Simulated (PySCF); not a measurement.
# NMR shielding calculation of CH₄FNSi

System: CH₄FNSi.
Method: GIAO wB97X-D/3-21G NMR shielding, non-relativistic, gas phase (PySCF 2.14.0).

The geometry comes from this level: GFN2-xTB. Figures and captions count atoms from 1; the log counts them from 0 in places.

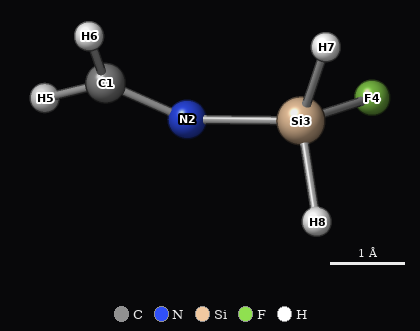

*The structure as given in the input (ball-and-stick view, seen at a tilt; atoms are numbered from 1 in the order of the input).*

Bond lengths as drawn: C–H 1.09 Å, C–N 1.25 Å, F–Si 1.60 Å, H–Si 1.45 to 1.46 Å and N–Si 1.72 Å.

## Input file
```
{"job": {"kind": "nmr", "xc": "wB97X-D", "basis": "3-21G", "pop": false}, "charge": 0, "multiplicity": 1}
C      1.538795    -0.310888    -0.162566
N      0.472295     0.274716    -0.426712
Si    -1.140288     0.268344     0.162006
F     -2.005769     0.194789    -1.187349
H      2.437326    -0.056067    -0.720130
H      1.656937    -1.085342     0.601565
H     -1.613106    -0.856440     0.957722
H     -1.337132     1.580301     0.750899
```

The first line tells a small driver script what to run in PySCF; the rest is the geometry in Å.

Run on 1 CPU thread, shared host.

Launch command:
```bash
OMP_NUM_THREADS=1 python <driver script> task.json out
```

## What the program printed
```
coarse grid: 7344 points
cycle   1  E = -481.8126393150  dE =  1.484e-01  |g| = 6.514e-01  |ddm| = 2.548e+00
cycle   2  E = -481.8048208090  dE =  7.819e-03  |g| = 7.642e-01  |ddm| = 1.198e+00
cycle   3  E = -481.9003647828  dE = -9.554e-02  |g| = 3.641e-02  |ddm| = 5.683e-01
cycle   4  E = -481.9005474123  dE = -1.826e-04  |g| = 3.620e-02  |ddm| = 5.568e-02
cycle   5  E = -481.9008034004  dE = -2.560e-04  |g| = 3.992e-03  |ddm| = 3.041e-02
cycle   6  E = -481.9008094735  dE = -6.073e-06  |g| = 1.314e-03  |ddm| = 8.367e-03
final grid: 67224 points
cycle   7  E = -481.9486218456  dE = -4.224e-05  |g| = 1.019e-02  |ddm| = 2.004e-02
cycle   8  E = -481.9486197912  dE =  2.054e-06  |g| = 1.131e-02  |ddm| = 1.465e-02
cycle   9  E = -481.9486389165  dE = -1.913e-05  |g| = 7.871e-04  |ddm| = 7.747e-03
cycle  10  E = -481.9486390512  dE = -1.348e-07  |g| = 3.738e-04  |ddm| = 9.402e-04
cycle  11  E = -481.9486390869  dE = -3.568e-08  |g| = 9.766e-05  |ddm| = 4.466e-04
cycle  12  E = -481.9486390894  dE = -2.430e-09  |g| = 1.260e-05  |ddm| = 1.277e-04
cycle  13  E = -481.9486390895  dE = -1.546e-10  |g| = 2.734e-06  |ddm| = 4.717e-05
```

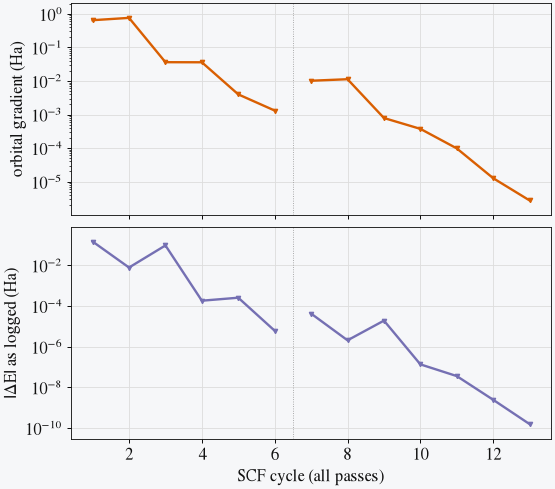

*Convergence of the self-consistent field: orbital gradient and size of the energy change against the SCF cycle. The dotted line marks the change from a coarse to the final integration grid.*

The first 6 cycles use a coarse grid, the final grid takes over at cycle 7, and the field converges after 13 cycles in all.

```
converged SCF energy = -481.9486390895

GIAO shielding tensors (ppm)
atom      isotropic    diamagn.    paramagn.     s11        s22        s33       span
  0 C       60.691     250.739    -190.048    -14.211     35.250    161.034    175.245
  1 N      -92.284     334.288    -426.573   -480.548    -86.605    290.301    770.849
  2 Si     467.333     873.735    -406.402    424.656    455.251    522.092     97.437
  3 F      419.417     469.099     -49.682    338.461    398.574    521.217    182.756
  4 H       23.726      28.309      -4.584     23.122     23.240     24.816      1.694
  5 H       23.679      29.201      -5.522     21.614     23.651     25.772      4.158
  6 H       27.474      29.853      -2.379     24.010     24.956     33.455      9.444
  7 H       27.325      30.020      -2.695     24.165     24.635     33.173      9.008
```

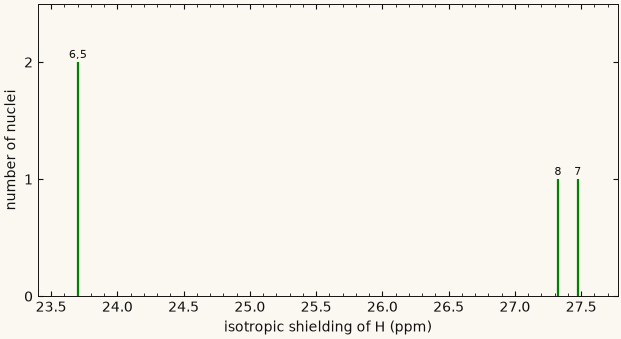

*Isotropic shieldings of the hydrogen nuclei in this fixed geometry, labelled by atom number; shielding grows to the right, so chemical shift grows to the left.*

The least shielded is H6 (23.7 ppm), the most shielded H7 (27.5 ppm).

## Results in brief

- outcome: converged
- total energy: −481.948639 hartree
- HOMO: −8.70 eV
- LUMO: 1.12 eV
- dipole moment: 3.22 D
- isotropic shielding, C: 60.7 ppm
- isotropic shielding, N: −92.3 ppm
- isotropic shielding, Si: 467.3 ppm
- isotropic shielding, F: 419.4 ppm
- isotropic shielding, H: 23.7 to 27.5 ppm
- wall time: 2.1 s
- peak memory: 0.38 GiB

Settings chosen away from the usual ones: wB97X-D/3-21G.

Hardware: one thread of Arm Neoverse V1. The machine was shared with other jobs.
